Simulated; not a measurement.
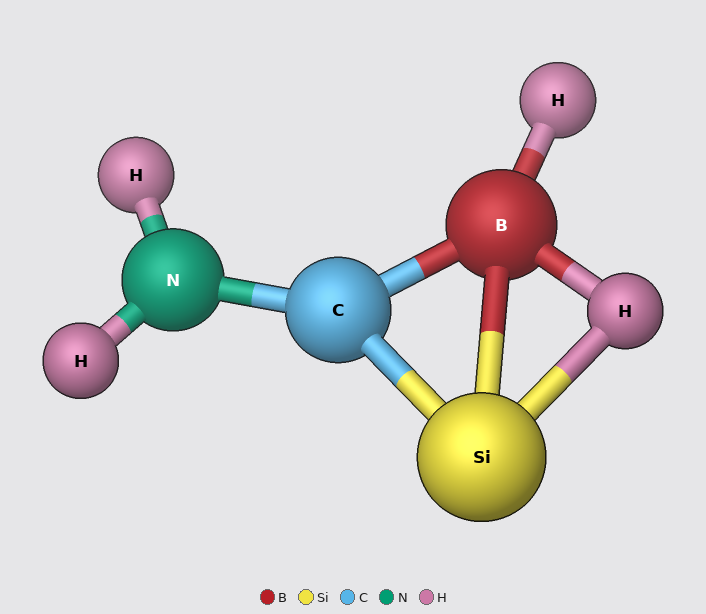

Computed geometry: PBE0-D4/def2-TZVP optimisation. No frequency run is at hand to confirm it as a minimum. Properties computed with RKS PBE0-D4/def2-TZVPP.

**What is the dispersion correction?**

−13.4 kJ/mol.

**What is the HOMO energy (Kohn–Sham orbital)?**

−6.14 eV.

**Give the HOMO–LUMO gap at this level.**

5.05 eV.

Time and hardware: the PBE0-D4/def2-TZVPP run behind this (8 atoms in its input) needed 3 s on 2 threads of Arm Neoverse V1. The host was shared, so the time is rough. The program was a development build.
